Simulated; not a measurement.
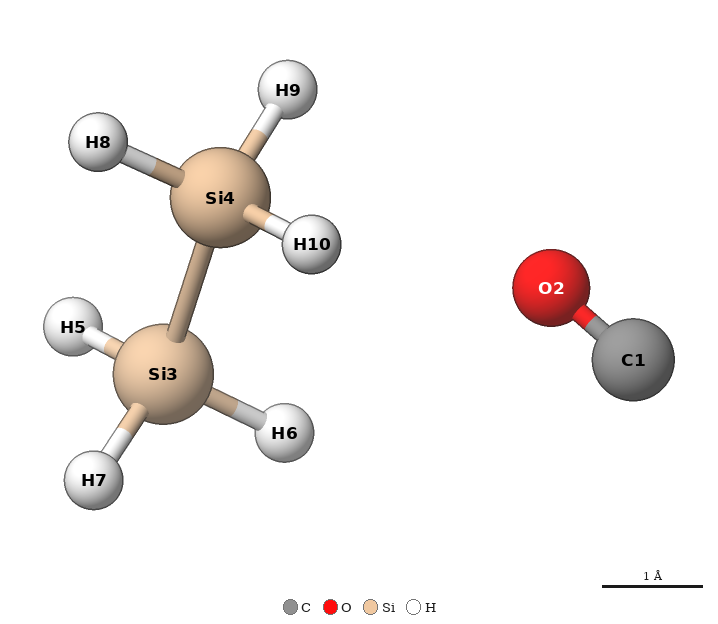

Atoms carry their numbers in the input. The geometry was computed by an optimisation with PBE0-D4/def2-TZVP. No frequency run is at hand to confirm it as a minimum.

How are the neighbours of atom 4 arranged?

Si4 has 4 neighbours (Si3 at 2.34, H8 at 1.49, H9 at 1.49, H10 at 1.49 Å); the arrangement is tetrahedral.

Describe the coordination of atom 3.

Si3 has 4 neighbours (Si4 at 2.34, H5 at 1.49, H6 at 1.49, H7 at 1.49 Å); the arrangement is tetrahedral.

Cost: the PBE0-D4/def2-TZVP relaxation behind this (10 atoms in its input) took 72 s (wall time) on 4 threads of Arm Neoverse V2. The host was shared, and the program was a development build.
